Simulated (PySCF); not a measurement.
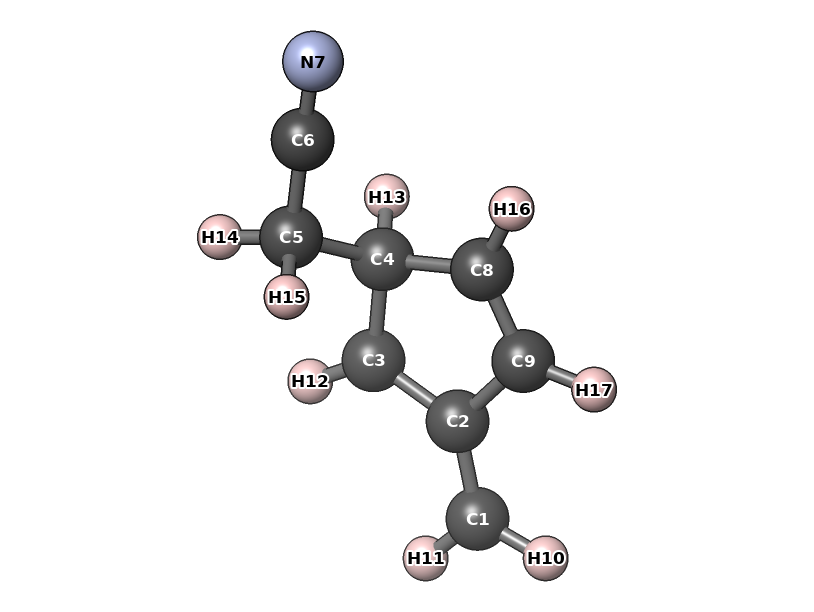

The species is neutral and a spin doublet. The computed structure is the end point of a GFN2-xTB optimisation. No frequency run is at hand to confirm it as a minimum. Level of theory: UKS B3LYP, pcH-1 on C H N, non-relativistic (PySCF 2.14.0). Fermi-contact and spin-dipolar terms alone, no spin-orbit part.

Which nucleus has the largest dipolar (anisotropic) hyperfine coupling?

Answer. 13C at C3: principal values −55.3, −53.9, 109.3 MHz.

List the isotropic and dipolar parts for the nuclei with the largest dipolar parts, one of each equivalent set.

```csv
atom,isotope,a_iso (MHz),dipolar part (MHz)
C3,13C,59.6,"−55.3, −53.9, 109.3"
C1,13C,51.9,"−49.7, −48.1, 97.8"
C2,13C,−48.4,"−26.9, 10.3, 16.6"
H12,1H,−42.8,"−24.0, −1.4, 25.4"
H10,1H,−40.4,"−24.1, −0.5, 24.6"
H11,1H,−38.7,"−20.9, −1.7, 22.6"
C8,13C,−6.8,"−12.8, 5.6, 7.2"
H13,1H,59.2,"−4.1, −2.6, 6.6"
```

Run time: the PySCF run behind this (17 atoms in its input) needed 52 s (wall time) on one thread of AMD EPYC 9R45, with a peak memory of 0.98 GiB. The host was shared, so the time is rough.
